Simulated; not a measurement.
## MnCl2 (1T sheet): Hubbard U and Hund's J by constrained RPA

How strongly is the local Coulomb interaction screened in MnCl2 (1T sheet)?

Method: non-magnetic LDA, then constrained RPA, plane waves, PAW.

## (1) Set-up

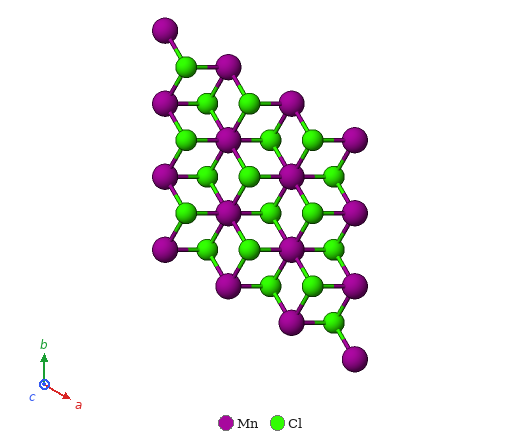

The starting structure, seen from above (manganese purple, chlorine green). 3×3×1 cells are drawn. Some periodic images of atoms are drawn too.

The cell holds 3 atoms: 1 Mn and 2 Cl. Its edges and angles: a = 3.245 Å, b = 3.245 Å, c = 29.876 Å, α = 90.0°, β = 90.0°, γ = 120.0°. Vacuum lies along c.

The structure was relaxed with LDA. The structure was generated from a model, not taken from a measurement. At the settings of the band run the largest force is still 0.05 eV/Å. The runs that relaxed it are not among those shown. The program's search for lower electronic states was switched off, so nothing shows that the state found is the lowest. The default PAW set here is soft_2. Its files were made with PBE. The Coulomb interaction is cut off across the vacuum.

## (2) LDA bands and orbital weights

This step: DFT, LDA, plane waves, PAW.

File input.yaml:

```yaml
crystal:
  lattice:
    - [0.0, 2.29430317, 2.29430317]
    - [2.29430317, -2.29430317, 0.0]
    - [17.24906183, 17.24906183, -17.24906183]
  atoms:
    - { symbol: Mn, position: [0.0, 0.0, 0.3186163725] }
    - { symbol: Cl, position: [0.3333333333, 0.6666666667, 0.3613355455] }
    - { symbol: Cl, position: [0.6666666667, 0.3333333333, 0.2758971995] }
  periodic: [true, true, false]
kpoints:
  mp_grid: { grid: [12, 12, 1] }
  band_path:
    path:
      - [0.0, 0.0, 0.0]
      - [0.5, 0.0, 0.0]
      - [0.33333333, 0.33333333, 0.0]
      - [0.0, 0.0, 0.0]
    npoints: 10
hamiltonian:
  xc: lda
scf:
  occupations: { method: gaussian, width: 0.08 }
  n_extra_bands: 19
  max_iter: 150
  lower_state_search: "off"
output:
  eigenvalues: true
  forces: true
  stress: true
  fatbands: true
  write_density: true
  write_potential: true
  elf: true
  volumetric_format: npy
```

On the command line:

```console
$ dft run input.yaml --threads 4 --pin off --max-ram 14745MiB --backend cpu --events-out ev --progress --plain --runs-dir out
```

Numbers of over 12 decimals in the logs are rounded to 6 here.

Output:

```text
scf.n_extra_bands = 19 over 15 filled bands (N_el = 29.0): the run solves 34 bands
Engine: dft, aarch64-unknown-linux-gnu
Pseudopotentials: kind: paw
Pseudopotential: Mn, paw, valence charge 15, recommended cutoff 420 eV (normal), Mn.paw
Pseudopotential: Cl, paw, valence charge 7, recommended cutoff 420 eV (normal), Cl.paw
Functional definition: SPW92
  exchange = slater_x
  correlation = pw_c
Crystal: 3 atoms, lattice volume = 272.388 Å³
Basis set: ecut = 420 eV, 5415 PW (Γ)
Bands: 34, of which v1, the nominal top of the filled ones, is band 15 counted from 1 (14 counted from 0)
Symmetry: 12 space group operations
Space group: P-3m1 (ITA 164), of the structure as read, at distance tolerance 6.5e-5 Å
k-points: 19 of 144
Non-local potential: Mn, projectors of the file, l = 0: 3, l = 1: 2, l = 2: 3, l = 3: 1
Non-local potential: Cl, projectors of the file, l = 0: 2, l = 1: 2, l = 2: 2
PAW form: soft (Blöchl's): semilocal exchange-correlation on the pseudo side does not see the compensation charge
PAW frozen core: Mn, regenerated for the run's functional, and the local potential with it (the file was generated under x = pbe(κ = 0.804, μ = 0.219515), c = pbe(β = 0.066725))
PAW frozen core: Cl, regenerated for the run's functional, and the local potential with it (the file was generated under x = pbe(κ = 0.804, μ = 0.219515), c = pbe(β = 0.066725))
PAW one-centre angular grid: Mn, 590 points (default); XC on 64 Gauss nodes
PAW one-centre angular grid: Cl, 110 points (default); XC on 64 Gauss nodes
Initial density: superposition of atomic densities (neutral atoms: chi_scale 0, normalization atom), corrected by the library's trained network
Initial wavefunctions: pseudopotential atomic-orbital guess
Functional: x = slater, c = lda
SCF iter   1: F=—  HF=-5930.804761 eV  |F-HF|=—  |Δ(HF+E_count)|=         —  Δρ=1.13e-2  dr2=1.27e-1  ethr=1.77e-3  ⟨swp⟩=10.5  Hψ=4793  notcnv=0  defer=170
preconditioner: auto → LDOS  [metal: Δε(μ)=0.013 eV  Ē_g=14.431 eV  σ=0.080 eV  W_gap=0.09  n_scr=16 (ndim 8)  ℏωp=10.3 eV  f_vac=0.793  D(μ)=8.25/eV (n_scr^D=64)  β→1.0]
SCF iter   2: F=—  HF=-5930.918270 eV  |F-HF|=—  |Δ(HF+E_count)|=   1.14e-1  Δρ=2.73e-2  dr2=5.69e-1  ethr=4.38e-4  ⟨swp⟩=2.9  Hψ=1266  notcnv=0  defer=256  recentre
SCF iter   3: F=—  HF=-5930.776143 eV  |F-HF|=—  |Δ(HF+E_count)|=   1.42e-1  Δρ=4.80e-3  dr2=1.83e-2  ethr=4.38e-4  ⟨swp⟩=3.0  Hψ=917  notcnv=0  defer=256
SCF iter   4: F=—  HF=-5930.771156 eV  |F-HF|=—  |Δ(HF+E_count)|=   4.99e-3  Δρ=3.49e-4  dr2=1.99e-4  ethr=6.30e-5  ⟨swp⟩=2.1  Hψ=832  notcnv=0  defer=257
SCF iter   5: F=—  HF=-5930.771354 eV  |F-HF|=—  |Δ(HF+E_count)|=   1.98e-4  Δρ=1.28e-4  dr2=2.22e-5  ethr=6.87e-7  ⟨swp⟩=3.0  Hψ=913  notcnv=0  defer=259
SCF iter   6: F=—  HF=-5930.771249 eV  |F-HF|=—  |Δ(HF+E_count)|=   1.05e-4  Δρ=2.98e-5  dr2=1.20e-6  ethr=7.67e-8  ⟨swp⟩=3.6  Hψ=983  notcnv=0  defer=266
SCF iter   7: F=—  HF=-5930.771250 eV  |F-HF|=—  |Δ(HF+E_count)|=   1.11e-6  Δρ=1.50e-5  dr2=7.87e-7  ethr=4.12e-9  ⟨swp⟩=3.1  Hψ=787  notcnv=0  defer=266
SCF iter   8: F=—  HF=-5930.771250 eV  |F-HF|=—  |Δ(HF+E_count)|=   3.00e-7  Δρ=9.51e-6  dr2=2.50e-7  ethr=2.71e-9  ⟨swp⟩=2.1  Hψ=542  notcnv=0  defer=266
SCF iter   9: F=-5930.771250 eV  HF=-5930.771250 eV  |F-HF|=3.40e-8  |Δ(HF+E_count)|=   3.13e-8  Δρ=3.85e-6  dr2=4.60e-8  ethr=3.45e-10  ⟨swp⟩=29.4  Hψ=7646  notcnv=0
SCF 1 converged in 9 iterations: F = -5930.771250 eV  dr2 = 4.60e-8
  greatest PAW one-centre occupation: 1.001 electrons in one spin orbital (limit 2), on the Mn atom at site 0 (counted from 0), in its partial waves of l = 1
NSCF: frozen V_eff on 31 k-points
WARN: The output density's exchange-correlation potential varies sharply where the density is thin. Do not read a vacuum level from v_tot or v_xc, or from such a field of the output density. On a cell that repeats whose density bears no net charge and no dipole along the vacuum's axis use v_es (v_loc + v_h of the components); under efield.dipole_correction with no amplitude use v_es + v_field, which holds any externa [...]
SCF converged after 9 iterations
Free energy (F): -5930.771250 eV
Harris-Foulkes:  -5930.771250 eV  (|F-HF|=3.40e-8)
Internal energy: -5930.735257 eV  (E = F + TS)
E sigma→0 (E₀):  -5930.753254 eV
Entropy (-TS):   -0.035994 eV (-11.998 meV/atom)
Fermi energy:    -4.584544 eV
--- Per-component energies (eV) ---
  E_band       = -715.527208
  E_kinetic    = 635.598660
  E_local      = -55340.796357  (includes V_loc(G=0)·N_el)
  E_nonlocal   = 308.884479
  E_hartree    = 27184.509793
  E_xc         = -326.118457
  E_vxc        = -390.023027  (∫ρ·V_xc dr)
  E_paw        = -2494.619155  (= ΣΔE_a)
  E_vpaw       = -298.234182  (= ΣTr[D̂ρ^β])
  E_aug_tail   = 0.000187  (compensation charges beyond the density's cutoff)
  E_ewald      = 24101.040656
  E_core_change = 0.764937  (= ΣΔE_core)
  E_smearing   = -0.035994  (= −TS)
  E_closure    = 0.000000  (closes the sum)
  Σ components = -5930.771250   (vs F -5930.771250, Δ=0.00e0)
--- Forces (eV/Å), atoms counted from 1 ---
  atom   1  Mn     0.00000000     0.00000000     0.00000000
  atom   2  Cl     0.02890041     0.02890041    -0.02890041
  atom   3  Cl    -0.02890041    -0.02890041     0.02890041
  max |Σ_I F_I| component: 6.94e-18 eV/Å
--- 2D stress c σ (N/m, compression-positive) ---
       -0.030060       0.015030      -0.015030
        0.015030      -0.030060      -0.015030
       -0.015030      -0.015030      -0.030060
  P = ½ c Tr σ = -0.0451 N/m
--- Band table (eV; the first three rows and the last of 19) ---
  k-point 0: bands = [... 11 lower, -7.8959, -5.5714, -5.5714, -5.0804, -3.2618, -3.2618, -0.9161 (-0.9163°), -0.4414 (-0.4441°), ... 15 higher]
  k-point 1: bands = [... 11 lower, -8.0641, -5.5246, -5.4131, -5.0055, -3.4692, -3.3157, -0.7209 (-0.7211°), -0.3133 (-0.3159°), ... 15 higher]
  k-point 2: bands = [... 11 lower, -8.4318, -5.5608, -5.0919, -4.8136, -3.7696, -3.4186, -0.2403 (-0.2406°), 0.0439 (0.0419°), ... 15 higher]
  k-point 18: bands = [... 11 lower, -9.7576, -5.1584, -4.6381, -4.6381, -3.5108, -3.5108, 1.7787, 2.6568, ... 15 higher]
  ° read free of the cell's end (the report's vacuum.weakly_bound_levels)
  °? not known for the slab's own: over its row's bound_up_to_ev there, or no deeper under its free states than its continued_xc_part_ev in size
```

The job ended after 7.3 s (4 threads of Arm Neoverse V1, shared host; peak memory 0.62 GiB; 28 s of CPU time).

In the SCF lines HF is the Harris–Foulkes energy and dr2 the Hartree energy of the density residual, in eV; the loop may stop once dr2 is under the threshold and the program's other checks hold. Hψ counts applications of the Hamiltonian.

The electronic bands at the labelled points (eV, zero at the Fermi level):

| point | band 12 | band 13 | band 14 | band 15 | band 16 | band 17 | band 18 | band 19 |
| --- | --- | --- | --- | --- | --- | --- | --- | --- |
| Γ | -3.31 | -0.99 | -0.99 | -0.50 | 1.32 | 1.32 | 3.67 | 4.14 |
| M | -4.75 | -1.40 | -0.07 | 0.06 | 1.32 | 1.67 | 4.93 | 5.15 |
| K | -5.17 | -0.57 | -0.05 | -0.05 | 1.07 | 1.07 | 6.36 | 7.24 |
| Γ | -3.31 | -0.99 | -0.99 | -0.50 | 1.32 | 1.32 | 3.67 | 4.14 |

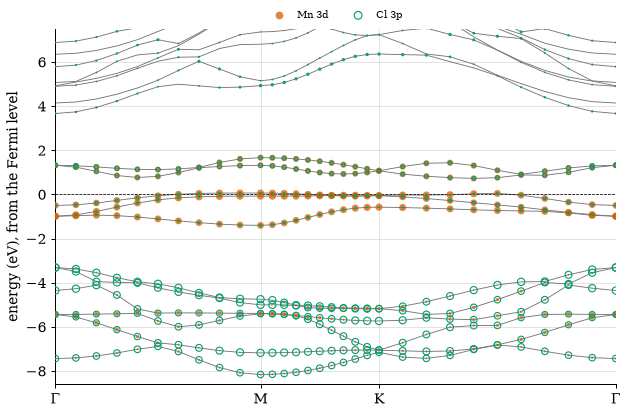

Electronic bands along the path; dots are coloured as in the legend, and their area grows with the weight.

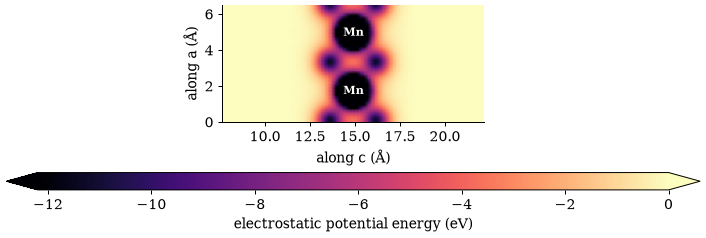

Electrostatic potential energy in the ca plane at fractional y = 0.000, with atoms of Mn within 0.2 Å of it. With pseudopotentials it is smooth inside the atoms' cores, unlike the true potential. The map starts off the cell's origin, so that atoms lie inside it. The far vacuum is left out of the map.

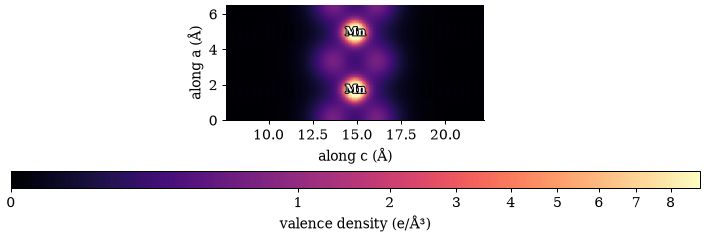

Valence density in the ca plane at fractional y = 0.000, with atoms of Mn within 0.2 Å of it. It is the smooth field of the valence electrons, not physical close to the nuclei. The map starts off the cell's origin, so that atoms lie inside it. The colour scale is stretched toward low values. The far vacuum is left out of the map.

## (3) Constrained RPA: Mn t2g, bands v3 to v1, 6×6×1 mesh, medium accuracy

Constrained RPA screens the interaction with every transition except those inside the target bands, which a later many-body model would treat itself.

This step: constrained RPA on LDA, plane waves, PAW.

input.yaml, the sections that differ from step 2:

```yaml
kpoints:
  mp_grid: { grid: [12, 12, 1] }
output:
  crpa:
    kmesh: [6, 6, 1]
    target_bands: [v3, v1]
    projections: [{ species: Mn, l: d, shell: 3, orbitals: [dxz, dyz, dxy] }]
  local_orbitals:
    kmesh: [12, 12, 1]
    orbitals: [{ species: Mn, l: d, shell: 3, orbitals: [dxz, dyz, dxy] }]
    window: { bands: [v3, v1] }
    seedname: lo
# crystal, hamiltonian, scf: as in step 2
```

Output:

```text
[...]
Crystal: 3 atoms, lattice volume = 272.388 Å³
Basis set: ecut = 420 eV, 5415 PW (Γ)
Bands: 34, of which v1, the nominal top of the filled ones, is band 15 counted from 1 (14 counted from 0)
Symmetry: 12 space group operations
[...]
k-points: 19 of 144
[...]
SCF iter   1: F=—  HF=-5930.804644 eV  |F-HF|=—  |Δ(HF+E_count)|=         —  Δρ=1.13e-2  dr2=1.27e-1  ethr=1.77e-3  ⟨swp⟩=10.5  Hψ=4793  notcnv=0  defer=170
[...]
SCF iter   9: F=-5930.771250 eV  HF=-5930.771250 eV  |F-HF|=3.63e-8  |Δ(HF+E_count)|=   3.16e-8  Δρ=3.95e-6  dr2=4.81e-8  ethr=3.45e-10  ⟨swp⟩=19.4  Hψ=5278  notcnv=0
SCF 1 converged in 9 iterations: F = -5930.771250 eV  dr2 = 4.81e-8
[...]
NSCF: frozen V_eff on 22 k-points
[...]
cRPA screening: q 1/36
cRPA screening: q 2/36
cRPA screening: q 8/36 (q-point 3)
cRPA screening: q 14/36 (q-point 4)
cRPA screening: q 17/36 (q-point 8)
cRPA screening: q 23/36 (q-point 9)
cRPA screening: q 35/36 (q-point 15)
SCF converged after 9 iterations
Free energy (F): -5930.771250 eV
[...]
Internal energy: -5930.735257 eV  (E = F + TS)
E sigma→0 (E₀):  -5930.753254 eV
Entropy (-TS):   -0.035994 eV (-11.998 meV/atom)
Fermi energy:    -4.584543 eV
[...]
--- Band table (eV; the first three rows and the last of 19) ---
  k-point 0: bands = [... 11 lower, -7.8959, -5.5714, -5.5714, -5.0803, -3.2618, -3.2618, -0.9161, -0.4414, ... 15 higher]
  k-point 1: bands = [... 11 lower, -8.0641, -5.5246, -5.4131, -5.0055, -3.4692, -3.3157, -0.7209, -0.3133, ... 15 higher]
  k-point 2: bands = [... 11 lower, -8.4318, -5.5608, -5.0919, -4.8136, -3.7696, -3.4186, -0.2403, 0.0439, ... 15 higher]
  k-point 18: bands = [... 11 lower, -9.7576, -5.1584, -4.6381, -4.6381, -3.5108, -3.5108, 1.7787, 2.6568, ... 15 higher]
  the weakly bound empty levels are not read free of the cell's end (no_gap_told)
--- cRPA (band scheme, projected local orbitals): target bands 13..15 (1-based), 3 Wannier function(s), 6×6×1 mesh, 30 bands' worth read of 35 solved, ecut_chi 136.0 eV, v(q+G=0) probe_charge, pair densities all_electron ---
  χ-basis size per q: N_G = 939..1011
  window electrons = 5.0000, filled by tetrahedron_uncorrected; constrained ε̄⁻¹(q = 0, 0) head = 0.556614; min gauge Gram eig = 0.8042
  Kanamori averages over each shell's own Wannier functions (sites counted from 0, functions from 1):
    Site 0, 3D, 3 of 5 d orbitals (Wannier functions 1, 2, 3; wannier90's mr 2, 3, 5):
      screened: U = 2.9613 eV, U' = 2.0959 eV, J = 0.4072 eV
      screened, to within: U = 4.8e-3 eV, U' = 4.8e-3 eV, J = 8.0e-4 eV
      bare: V = 17.3605 eV, V' = 16.1083 eV, J = 0.6067 eV
  Hermiticity witness max|P − P†| over intra, direct and exchange elements: 8.88e-15 eV (screened), 2.23e-17 eV (bare)
  Reality witness max|Im| over intra, direct and exchange elements: 2.01e-16 eV (screened), 3.55e-17 eV (bare)
```

Wall time 1.7 min (4 threads); peak memory 1.5 GiB; 6.5 min of CPU time.

Numbers from this step:

| Item | Value |
| --- | --- |
| U | 2.961 eV |
| U prime (inter-orbital) | 2.096 eV |
| J | 0.4072 eV |
| bare V | 17.36 eV |
| bare J | 0.6067 eV |
| stated bound on U | 0.004701 eV |
| U over bare V | 0.1706 |
| electrons in the window | 5.000 |
| head of the constrained inverse dielectric matrix | 0.5566 |
| least eigenvalue of the projection's overlap | 0.8042 |
| target functions | 3 |
| bands in the sums | 30 |
| r.m.s. miss of the model bands | 4.16e-4 eV |
| width of the target bands | 1.466 eV |
| weight of the projected orbitals in the window | 0.9044 |

On the Mn t2g shell, screening brings the on-site interaction from 17.4 eV down to U = 2.96 eV.

Kanamori averages over each shell's functions. Crpa shells, by row:

| site | element | shell | orbitals | U (eV) | U' (eV) | J (eV) | bare V (eV) | bare V' (eV) | bare J (eV) | bound on U (eV) |
| --- | --- | --- | --- | --- | --- | --- | --- | --- | --- | --- |
| 1 | Mn | 3D | 3 | 2.961 | 2.096 | 0.4072 | 17.36 | 16.11 | 0.6067 | 0.004701 |

Density-density elements U_iijj, eV. U matrix, by row:

| orbital | Mn1 dxz | Mn1 dyz | Mn1 dxy |
| --- | --- | --- | --- |
| Mn1 dxz | 2.961 | 2.096 | 2.096 |
| Mn1 dyz | 2.096 | 2.961 | 2.096 |
| Mn1 dxy | 2.096 | 2.096 | 2.961 |

Exchange elements U_ijji, eV. J matrix, by row:

| orbital | Mn1 dxz | Mn1 dyz | Mn1 dxy |
| --- | --- | --- | --- |
| Mn1 dxz | - | 0.407 | 0.407 |
| Mn1 dyz | 0.407 | - | 0.407 |
| Mn1 dxy | 0.407 | 0.407 | - |

Projected local orbitals of the target window. Electronic bands along the path, in eV, zero at the Fermi level; # counts the bands kept:

| point | #1 | #2 | #3 |
| --- | --- | --- | --- |
| Γ | -0.99 | -0.99 | -0.50 |
| M | -1.40 | -0.07 | 0.06 |
| K | -0.57 | -0.05 | -0.05 |
| Γ | -0.99 | -0.99 | -0.50 |

The same for Kohn-Sham, solved directly:

| point | #1 | #2 | #3 |
| --- | --- | --- | --- |
| Γ | -0.99 | -0.99 | -0.50 |
| M | -1.40 | -0.07 | 0.06 |
| K | -0.57 | -0.05 | -0.05 |
| Γ | -0.99 | -0.99 | -0.50 |

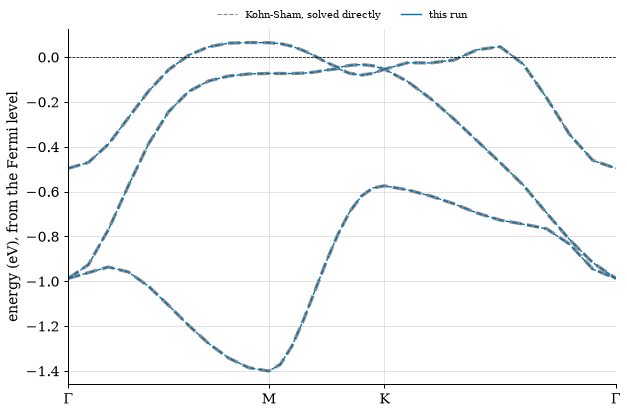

Electronic bands along the path; dashed: Kohn-Sham, solved directly.

Onsite levels, by row:

| orbital | level less Fermi level (eV) |
| --- | --- |
| Mn1 dxz | -0.4186 |
| Mn1 dyz | -0.4186 |
| Mn1 dxy | -0.4186 |

Largest distinct elements between sites. Hoppings, by row:

| from | to | cell | distance (Å) | t (eV) |
| --- | --- | --- | --- | --- |
| Mn1 dxz | Mn1 dxz | 1 1 0 | 3.245 | -0.2602 |
| Mn1 dyz | Mn1 dyz | 1 1 0 | 3.245 | 0.07 |
| Mn1 dyz | Mn1 dxy | -1 -1 0 | 3.245 | -0.0692 |
| Mn1 dxz | Mn1 dxz | 2 2 0 | 6.489 | -0.0666 |
| Mn1 dxz | Mn1 dyz | -2 -1 0 | 5.62 | -0.0196 |
| Mn1 dxz | Mn1 dxy | 0 -1 0 | 3.245 | -0.0143 |
| Mn1 dxz | Mn1 dxz | 3 3 0 | 9.734 | -0.009 |
| Mn1 dyz | Mn1 dxz | 2 2 0 | 6.489 | 0.0062 |
| Mn1 dxy | Mn1 dxz | 3 2 0 | 8.584 | -0.0059 |
| Mn1 dxy | Mn1 dxy | 0 4 0 | 12.98 | -0.0048 |
| Mn1 dxy | Mn1 dyz | -2 -2 0 | 6.489 | 0.0044 |
| Mn1 dxy | Mn1 dxy | 1 -1 0 | 5.62 | 0.0033 |

(Part 1 of 3 ends here.)

[Paths, hosts, dates, memory and timing lines, banners, echoed tables and standing remarks are left out of the program output.]

[Logs are printed without paths, hosts, clocks, repeated set-up lines and the standing remarks that a program may print on its own settings, such as how far it seeks lower states.]

[Runs of the session that timed out or met a known fault of the program may be left out.]

[Hosts, paths, dates, database ids (printed as entryN), source tags and the programs' standing remarks are cut or masked in the printed files.]
